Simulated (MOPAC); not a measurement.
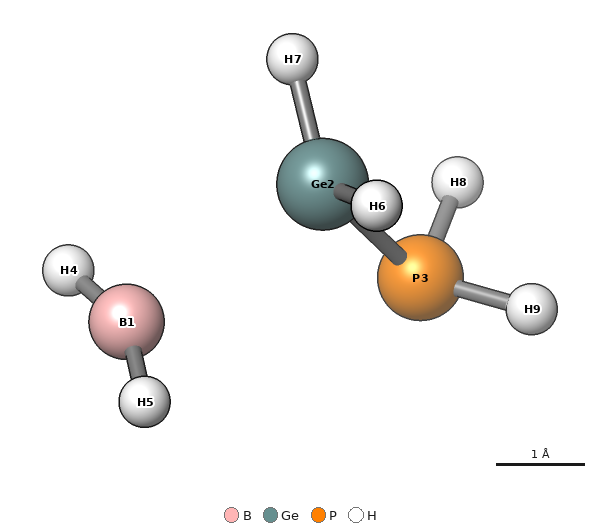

Fig. 1: The input geometry (ball-and-stick view, seen at a tilt; atoms are numbered from 1 in the order of the input). Sticks mark near contacts.

## GeBPH6: property calculation

System: GeBPH6.
Method: PM6, closed shell (MOPAC 23.2.5).

The geometry was optimised with PM6.

**The program's output**
```
MOPAC v23.2.5
PM6 CALCULATION RESULTS

 *  PM6        - The PM6 Hamiltonian to be used
 *  1SCF       - DO 1 SCF AND THEN STOP
 *  THREADS=1  - MULTI-THREADING NOT USED
 *  AUX        - OUTPUT AUXILIARY INFORMATION
 *  VECTORS    - FINAL EIGENVECTORS TO BE PRINTED
 *  DISP       - PRINT DISPERSION AND HYDROGEN BOND ENERGIES
pm6 vectors 1scf disp threads=1 aux(precision=6)
 BGeH6P

   ATOM   CHEMICAL          X               Y               Z
  NUMBER   SYMBOL      (ANGSTROMS)     (ANGSTROMS)     (ANGSTROMS)

     1       B         -1.45594500  *   0.70966400  *  -1.52479600  *
     2      Ge          0.84334300  *   0.31334600  *  -0.06748600  *
     3       P         -0.08671100  *  -1.35713100  *   1.18567800  *
     4       H         -1.33256300  *   0.00407300  *  -2.44713200  *
     5       H         -2.05509100  *   1.49402600  *  -0.90047300  *
     6       H          1.14273500  *   1.55127400  *   0.74132600  *
     7       H          1.93562900  *  -0.18223900  *  -0.98261600  *
     8       H          0.86238700  *  -2.45181500  *   1.04851600  *
     9       H          0.18351500  *  -0.94377700  *   2.55462700  *

          CARTESIAN COORDINATES

    NO.       ATOM           X           Y           Z

     1         B         -1.4559      0.7097     -1.5248
     2        Ge          0.8433      0.3133     -0.0675
     3         P         -0.0867     -1.3571      1.1857
     4         H         -1.3326      0.0041     -2.4471
     5         H         -2.0551      1.4940     -0.9005
     6         H          1.1427      1.5513      0.7413
     7         H          1.9356     -0.1822     -0.9826
     8         H          0.8624     -2.4518      1.0485
     9         H          0.1835     -0.9438      2.5546

           Empirical Formula: H6 B Ge P  =     9 atoms

      MOLECULAR POINT GROUP   :   Cs

      RHF CALCULATION, NO. OF DOUBLY OCCUPIED LEVELS = 9

 -------------------------------------------------------------------------------
 pm6 vectors 1scf disp threads=1 aux(precision=6)
 BGeH6P

     1SCF WAS SPECIFIED, SO BFGS WAS NOT USED
     SCF FIELD WAS ACHIEVED

                              PM6 CALCULATION

          FINAL HEAT OF FORMATION =         49.99826 KCAL/MOL =     209.19273 KJ/MOL

          TOTAL ENERGY            =      -8250.82407 KCAL/MOL = ELECTRONIC ENERGY + CORE-CORE REPULSION
          ENERGY OF ATOMS         =       8300.82233 KCAL/MOL
                              SUM =         49.99826 KCAL/MOL
          DISPERSION ENERGY       =          0.00000 KCAL/MOL
                              SUM =         49.99826 KCAL/MOL = FINAL HEAT OF FORMATION

          TOTAL ENERGY            =       -357.78960 EV
          ELECTRONIC ENERGY       =      -1008.39932 EV
          CORE-CORE REPULSION     =        650.60972 EV
          COSMO AREA              =        131.83 SQUARE ANGSTROMS
          COSMO VOLUME            =        122.09 CUBIC ANGSTROMS

          IONIZATION POTENTIAL    =          8.030919 EV
          HOMO LUMO ENERGIES (EV) =         -8.031 -0.924
          NO. OF FILLED LEVELS    =          9
          MOLECULAR WEIGHT        =        120.4212         POINT GROUP:  Cs

          MOLECULAR DIMENSIONS (Angstroms)

            Atom       Atom       Distance
            H     9    H     4     5.31173
            H     5    H     7     4.10983
            H     6    H     8     3.77428

          SCF CALCULATIONS        =          1

          WALL-CLOCK TIME         =      0.016 SECONDS
          COMPUTATION TIME        =      0.013 SECONDS

   ATOM   CHEMICAL          X               Y               Z
  NUMBER   SYMBOL      (ANGSTROMS)     (ANGSTROMS)     (ANGSTROMS)

     1       B         -1.45594500  *   0.70966400  *  -1.52479600  *
     2      Ge          0.84334300  *   0.31334600  *  -0.06748600  *
     3       P         -0.08671100  *  -1.35713100  *   1.18567800  *
     4       H         -1.33256300  *   0.00407300  *  -2.44713200  *
     5       H         -2.05509100  *   1.49402600  *  -0.90047300  *
     6       H          1.14273500  *   1.55127400  *   0.74132600  *
     7       H          1.93562900  *  -0.18223900  *  -0.98261600  *
     8       H          0.86238700  *  -2.45181500  *   1.04851600  *
     9       H          0.18351500  *  -0.94377700  *   2.55462700  *

                             CARTESIAN COORDINATES

   1    B       -1.455945000     0.709664000    -1.524796000
   2   Ge        0.843343000     0.313346000    -0.067486000
   3    P       -0.086711000    -1.357131000     1.185678000
   4    H       -1.332563000     0.004073000    -2.447132000
   5    H       -2.055091000     1.494026000    -0.900473000
   6    H        1.142735000     1.551274000     0.741326000
   7    H        1.935629000    -0.182239000    -0.982616000
   8    H        0.862387000    -2.451815000     1.048516000
   9    H        0.183515000    -0.943777000     2.554627000

           Empirical Formula: H6 B Ge P  =     9 atoms

      MOLECULAR POINT GROUP   :   Cs

                EIGENVECTORS

   Root No.       1         2         3         4         5         6         7         8

                 1 a'      2 a'      3 a'      1 a"      2 a"      4 a'      3 a"      5 a'

               -20.502   -17.677   -16.924   -14.163   -13.706   -12.157   -11.586    -9.326

  S   B    1    0.0361    0.6609   -0.4067   -0.0003   -0.0002    0.0289    0.0000    0.0026
  Px  B    1    0.0117   -0.0405    0.1025    0.0602    0.2004   -0.0410    0.0258   -0.1344
  Py  B    1   -0.0071    0.0091   -0.0164   -0.1242   -0.4136    0.0392   -0.0519    0.0151
  Pz  B    1    0.0127   -0.0281    0.0639   -0.1284   -0.4297   -0.0515   -0.0551   -0.0775
  S  Ge    2    0.2838    0.4087    0.6156    0.0003   -0.0000    0.0013    0.0000   -0.0399
  Px Ge    2   -0.0576   -0.0248    0.1366    0.0981    0.0042    0.4521   -0.2134    0.1368
  Py Ge    2   -0.1589    0.0453    0.0422   -0.2141   -0.0016    0.3798    0.4722   -0.3485
  Pz Ge    2    0.1332   -0.0569    0.0206   -0.2141   -0.0044   -0.1775    0.4663    0.4148
  S   P    3    0.7590   -0.1098   -0.1313   -0.0003   -0.0006   -0.2043   -0.0001   -0.3255
  Px  P    3    0.1700   -0.0080    0.0361    0.1930   -0.0646    0.2097    0.0687    0.6772
  Py  P    3    0.0077    0.1255    0.1817   -0.4280    0.1444   -0.3561   -0.1552    0.2718
  Pz  P    3    0.0688   -0.1293   -0.1652   -0.4267    0.1485    0.4517   -0.1518    0.0326
  x2  P    3   -0.0090   -0.0069   -0.0066    0.0054    0.0018    0.0040   -0.0179    0.0041
  xz  P    3   -0.0034   -0.0064   -0.0180   -0.0154    0.0036    0.0037    0.0078   -0.0030
  z2  P    3    0.0058   -0.0009   -0.0079   -0.0247    0.0151    0.0010   -0.0316   -0.0049
  yz  P    3   -0.0006   -0.0221   -0.0213   -0.0098    0.0037    0.0161   -0.0003    0.0036
  xy  P    3   -0.0056    0.0127    0.0272   -0.0238    0.0101   -0.0092   -0.0088    0.0064
  S   H    4    0.0159    0.3582   -0.2393    0.1488    0.5042    0.0264    0.0687    0.0399
  S   H    5    0.0163    0.3577   -0.2391   -0.1491   -0.5040    0.0325   -0.0686    0.0397
  S   H    6    0.0851    0.1781    0.3090   -0.1552   -0.0024    0.2029    0.4268   -0.0672
  S   H    7    0.0851    0.1781    0.3089    0.1557    0.0043    0.2057   -0.4249   -0.0688
  S   H    8    0.3512   -0.1065   -0.1307    0.4283   -0.1543    0.2353    0.2036    0.0705
  S   H    9    0.3511   -0.1065   -0.1304   -0.4278    0.1569    0.2358   -0.2018    0.0695

   Root No.       9        10        11        12        13        14        15        16

                 6 a'      7 a'      8 a'      9 a'     10 a'      4 a"     11 a'      5 a"

                -8.031    -0.924    -0.402     1.748     2.136     3.146     3.909     4.704

  S   B    1   -0.0458    0.0110    0.3615    0.0538   -0.5097   -0.0003    0.0100    0.0001
  Px  B    1   -0.3282    0.4523    0.6486    0.0034    0.3636    0.0022    0.0322    0.0009
  Py  B    1    0.0434    0.7369   -0.1291   -0.0274   -0.0553   -0.0029    0.0048   -0.0020
  Pz  B    1   -0.1951   -0.4986    0.4272    0.0280    0.2237   -0.0040    0.0106   -0.0020
  S  Ge    2   -0.1716   -0.0073   -0.1162   -0.2371   -0.0433   -0.0001   -0.5171   -0.0003
  Px Ge    2    0.6182    0.0122    0.3117    0.2791    0.0703    0.1893   -0.3036    0.0580
  Py Ge    2   -0.1052   -0.0058   -0.1035    0.4581    0.0156   -0.4133   -0.1285   -0.1277
  Pz Ge    2    0.3896    0.0113    0.2474   -0.3321    0.0170   -0.4112   -0.0102   -0.1272
  S   P    3    0.2271    0.0272    0.0116    0.2483    0.0157    0.0006   -0.0196   -0.0006
  Px  P    3   -0.3510    0.0085   -0.0478    0.3071    0.0174    0.0442    0.0375   -0.2105
  Py  P    3   -0.0173    0.0262   -0.0394    0.4956    0.0289   -0.0978    0.0946    0.4664
  Pz  P    3   -0.1413   -0.0222    0.0178   -0.3579   -0.0208   -0.0975   -0.0785    0.4645
  x2  P    3    0.0129   -0.0002    0.0048    0.0087    0.0009    0.0070    0.0007    0.0007
  xz  P    3   -0.0073   -0.0044    0.0002    0.0094    0.0015   -0.0011    0.0052   -0.0123
  z2  P    3   -0.0140   -0.0021   -0.0039    0.0005    0.0001    0.0175    0.0037   -0.0302
  yz  P    3    0.0115    0.0030    0.0014    0.0174    0.0006    0.0016    0.0087   -0.0091
  xy  P    3    0.0173    0.0035    0.0045   -0.0117   -0.0011    0.0074   -0.0106   -0.0240
  S   H    4    0.0824   -0.0094   -0.1742   -0.0428    0.5225   -0.0144   -0.0082   -0.0020
  S   H    5    0.0822   -0.0095   -0.1740   -0.0424    0.5222    0.0149   -0.0086    0.0018
  S   H    6    0.1125   -0.0157    0.0021   -0.0591   -0.0032    0.5313    0.5485    0.1104
  S   H    7    0.1133   -0.0141    0.0020   -0.0587   -0.0027   -0.5312    0.5487   -0.1098
  S   H    8   -0.1425   -0.0164   -0.0308   -0.0151   -0.0033   -0.1383    0.0414    0.4808
  S   H    9   -0.1434   -0.0167   -0.0311   -0.0150   -0.0037    0.1372    0.0423   -0.4789

              NET ATOMIC CHARGES AND DIPOLE CONTRIBUTIONS

  ATOM NO.   TYPE          CHARGE      No. of ELECS.   s-Pop       p-Pop       d-Pop
    1          B           0.520615        2.4794     1.21270     1.26668
    2         Ge          -1.110756        5.1108     1.31521     3.79555
    3          P           0.014029        4.9860     1.60924     3.36232     0.01441
    4          H           0.048031        0.9520     0.95197
    5          H           0.048444        0.9516     0.95156
    6          H           0.201963        0.7980     0.79804
    7          H           0.201776        0.7982     0.79822
    8          H           0.037893        0.9621     0.96211
    9          H           0.038004        0.9620     0.96200
 DIPOLE           X         Y         Z       TOTAL
 POINT-CHG.    -5.757     1.070    -3.723     6.939
 HYBRID         2.927     0.071     1.259     3.187
 SUM           -2.830     1.141    -2.464     3.922

          ATOMIC ORBITAL ELECTRON POPULATIONS

     Atom    s        px        py        pz      x^2-y^2     xz        z^2       yz        xy
    1  B   1.21270   0.36837   0.38647   0.51184
    2 Ge   1.31521   1.36605   1.14936   1.28014
    3  P   1.60924   1.40447   0.95588   1.00197   0.00145   0.00152   0.00432   0.00292   0.00420
    4  H   0.95197
    5  H   0.95156
    6  H   0.79804
    7  H   0.79822
    8  H   0.96211
    9  H   0.96200

 *                    *
 * JOB ENDED NORMALLY *
 *                    *

 TOTAL JOB TIME:             0.03 SECONDS

 == MOPAC DONE ==
```

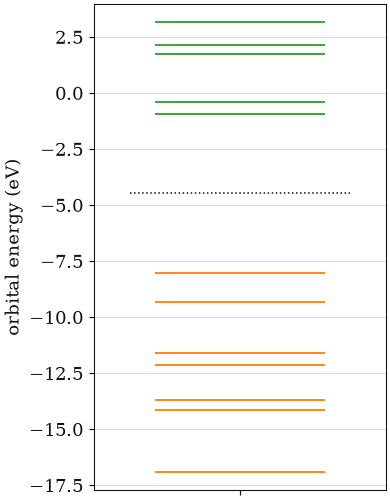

Fig. 2: Orbital energies near the frontier; the dotted line parts filled from empty levels, and levels within 0.02 eV of each other stand side by side. Highest filled −8.03 eV, lowest empty −0.92 eV, 7.11 eV apart.

This output came from the following input.

**Input file (input.mop)**
```
pm6 vectors 1scf disp threads=1 aux(precision=6)
BGeH6P

B -1.455945 1 0.709664 1 -1.524796 1
Ge 0.843343 1 0.313346 1 -0.067486 1
P -0.086711 1 -1.357131 1 1.185678 1
H -1.332563 1 0.004073 1 -2.447132 1
H -2.055091 1 1.494026 1 -0.900473 1
H 1.142735 1 1.551274 1 0.741326 1
H 1.935629 1 -0.182239 1 -0.982616 1
H 0.862387 1 -2.451815 1 1.048516 1
H 0.183515 1 -0.943777 1 2.554627 1
```

Run as:
```bash
mopac input.mop
```

**Results in brief**

| quantity | value |
| --- | --- |
| outcome | converged |
| total energy | −13.148525 hartree |
| dispersion energy | 0.000000 hartree |
| heat of formation | 50.00 kcal/mol |
| basis functions | 23 |
| HOMO | −8.03 eV |
| LUMO | −0.92 eV |
| dipole moment | 3.92 D |
| hardware | 1 thread of AMD EPYC (Zen 3), 192 GiB of memory available, shared host |
| peak memory | 0.069 GiB |

**Remarks**

MOPAC's energies along a path are heats of formation.
